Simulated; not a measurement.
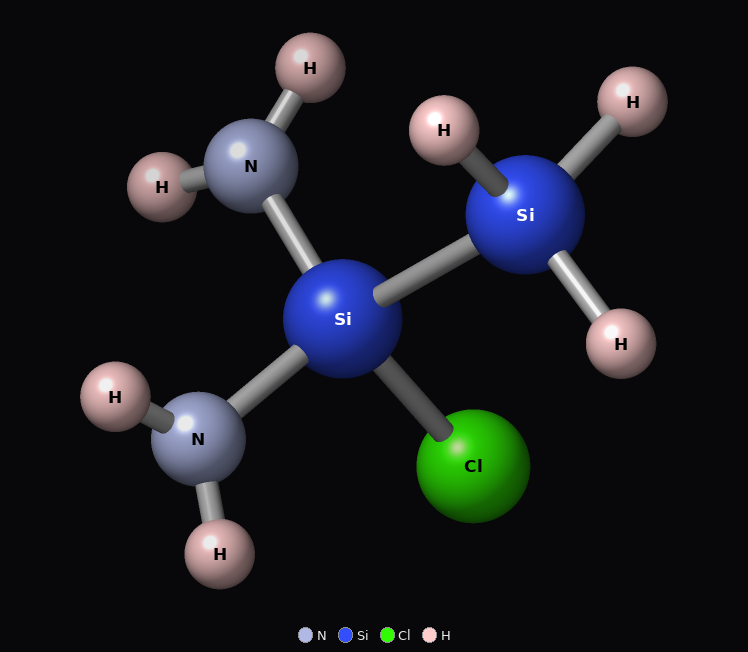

The picture shows the input geometry.

Input file:

```yaml
crystal:
  periodic: [false, false, false]
  atoms:
    - {symbol: N, position_ang: [-0.822290, 1.569615, -0.292038]}
    - {symbol: Si, position_ang: [-0.423924, 0.041215, 0.339608]}
    - {symbol: N, position_ang: [0.282954, 0.313843, 1.868657]}
    - {symbol: Si, position_ang: [0.812820, -1.108014, -1.283193]}
    - {symbol: Cl, position_ang: [-2.030380, -1.212890, 0.773139]}
    - {symbol: H, position_ang: [-1.302242, 2.241893, 0.287115]}
    - {symbol: H, position_ang: [-1.054146, 1.681305, -1.265598]}
    - {symbol: H, position_ang: [0.259247, -0.401111, 2.576223]}
    - {symbol: H, position_ang: [1.085699, 0.915649, 1.956829]}
    - {symbol: H, position_ang: [2.130913, -0.449927, -1.506250]}
    - {symbol: H, position_ang: [0.085660, -1.140462, -2.583401]}
    - {symbol: H, position_ang: [1.052587, -2.506418, -0.837191]}
basis:
  gaussian: {orbitals: "6-31G*"}
hamiltonian: {xc: {name: r2SCAN}, dispersion: d3bjatm}
md: {timestep: 0.5 fs, n_steps: 30, ensemble: nvt_nose_hoover, temperature: 500, initial_velocities: maxwell_boltzmann, seed: 444}
```

Command:

```sh
dft run in.yaml --threads 4 --pin off --events-out ev --progress --plain --max-ram 10444MiB
```

Output (its end):

```
mean field -31369.01777645 eV, -1152.7901406008 hartree, gradient 1.7e-5 eV, S^2 0.000000; 1 other end points of the search recorded, 0 dependent functions left out
the calculation of the forces begins
reference -31369.01778724 eV, -1152.7901409971 hartree; 33, 33 occupied and 68, 68 virtual orbitals, 1311 factors
md step    30: t =    15.00 fs  T =   197.6 K  F+E_penalty+E_count = -31369.11244587 eV  E_kin = 0.255456 eV  conserved = -31368.85915628 eV  (29 SCF iters)
Total energy: -31369.11245665 eV, -1152.7936200339 hartree
Atom 0 at    -0.761273     1.575134    -0.365143 Å, force    -0.726084     0.357527    -0.316025 eV/Å
Atom 1 at    -0.376509     0.062699     0.350159 Å, force    -0.887537    -0.523193     0.531663 eV/Å
Atom 2 at     0.342330     0.328566     1.890007 Å, force     0.111964     0.887601    -0.969890 eV/Å
Atom 3 at     0.820848    -1.060101    -1.298143 Å, force    -0.299064    -0.452797     0.235887 eV/Å
Atom 4 at    -2.115393    -1.277454     0.798805 Å, force     1.106057     0.846850    -0.233200 eV/Å
Atom 5 at    -1.157549     2.390639     0.133562 Å, force     0.181494    -0.815210    -0.215597 eV/Å
Atom 6 at    -1.294814     1.393117    -1.228932 Å, force     0.364588     0.543975     0.297887 eV/Å
Atom 7 at     0.273598    -0.433595     2.560841 Å, force     0.618005     0.697813     0.247686 eV/Å
Atom 8 at     1.000630     1.146615     1.955996 Å, force    -0.783061    -1.660628     0.599546 eV/Å
Atom 9 at     2.239208    -0.625832    -1.314881 Å, force     0.098795     0.123559    -0.112370 eV/Å
Atom 10 at     0.195069    -0.987073    -2.650131 Å, force     0.063473     0.155488    -0.013066 eV/Å
Atom 11 at     0.773657    -2.487126    -0.889613 Å, force     0.151371    -0.160985    -0.052519 eV/Å
Dipole moment:     0.362335     0.579594     0.065242 e Å
```

The run converged.

The calculation behind this (12 atoms in its input) took 79 s of wall time on 4 threads of Arm Neoverse V1. The host was shared, so the time is rough. The program was a development build.
